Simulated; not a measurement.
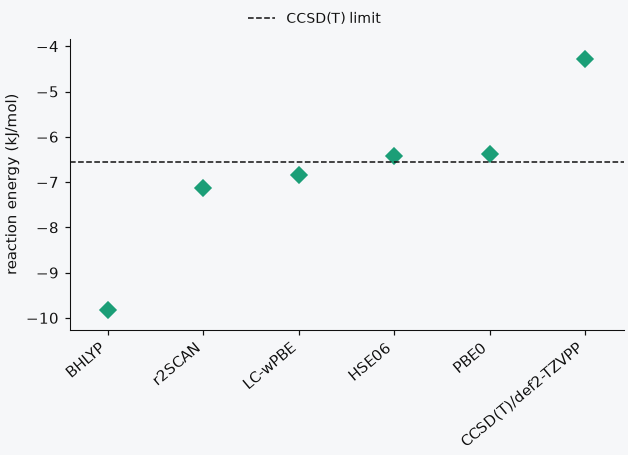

Electronic reaction energy of CH₇BFPSi (BP[SiH](C)F) + BHSeClF (FB(Cl)[SeH]) → B₂PH₃ClF (BPB(F)Cl) + CH₅FSeSi (C[SiH](F)[SeH]) (SMILES in brackets) at several levels (functionals in def2-TZVPP unless a basis is named), isolated molecules at PBE0-D4 triple-zeta geometries, minima by their frequencies, no zero-point or thermal terms. The line is frozen-core CCSD(T) at the basis limit (MP2 extrapolated from triple and quadruple zeta, plus CCSD(T) less MP2 in a smaller set). The distance of CCSD(T)/def2-TZVPP to the limit includes basis error.

### Which level comes closest to the line (CCSD(T) limit), and which misses most?

Closest HSE06 (−6.4 kJ/mol) and PBE0 (−6.4 kJ/mol), against −6.6 kJ/mol; farthest BHLYP (−9.8 kJ/mol).

### What do zero-point energy and temperature add?

Zero-point change −0.4 kJ/mol; at 298.15 K and 1 bar the CCSD(T) limit plus thermal terms gives an enthalpy of reaction of −6.6 and a free energy of −6.8 kJ/mol (harmonic PBE0-D4 modes, ideal gas).

Caveats: no scalar relativity up to krypton; outer-core shells are correlated without core-valence functions, which makes the correlated values less sure; one conformer of each flexible molecule.
